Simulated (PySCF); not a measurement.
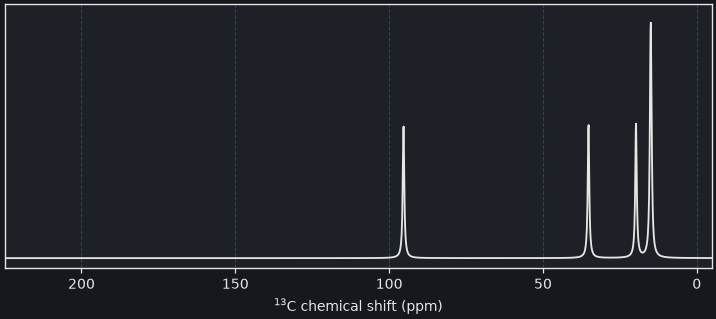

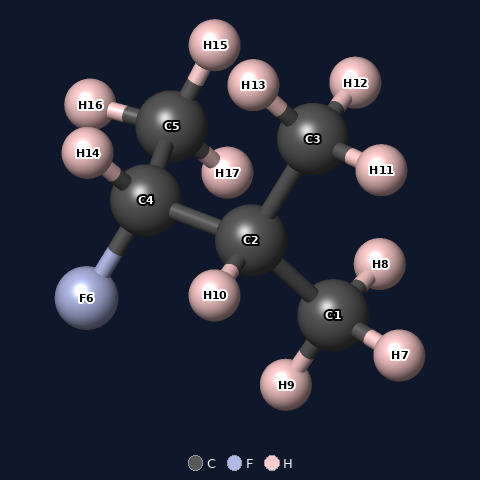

Spectrum and numbered structure of C₅H₁₁F, SMILES CC(C)[C@@H](C)F. GIAO shifts, PBE0/pcSseg-1 (IEF-PCM water) with PySCF, at a PBE0-D3(BJ)/def2-SVP geometry (no frequency check), against TMS for ¹³C computed at the same level. fully decoupled, line heights follow the number of nuclei, widths are arbitrary (no quadrupolar broadening); values of one conformer, averaged over methyl-type rotors and exact or near symmetry; other conformers aren't averaged in.

Q: Assign the ¹³C signals to the numbered atoms.

A:
```tsv
δ (ppm)	nuclei	atoms
95.3	1	C4
35.2	1	C2
19.8	1	C3
15.1	1	C1
14.9	1	C5
```

The order of signals that lie close, as those under 2 ppm apart, is within the error of the method.

The PBE0/pcSseg-1 NMR shielding run behind this (17 atoms in its input) took 8 s of wall time on one thread of AMD EPYC 9R45, with a peak memory of 0.87 GiB. The host was shared with other jobs, which can slow a run.
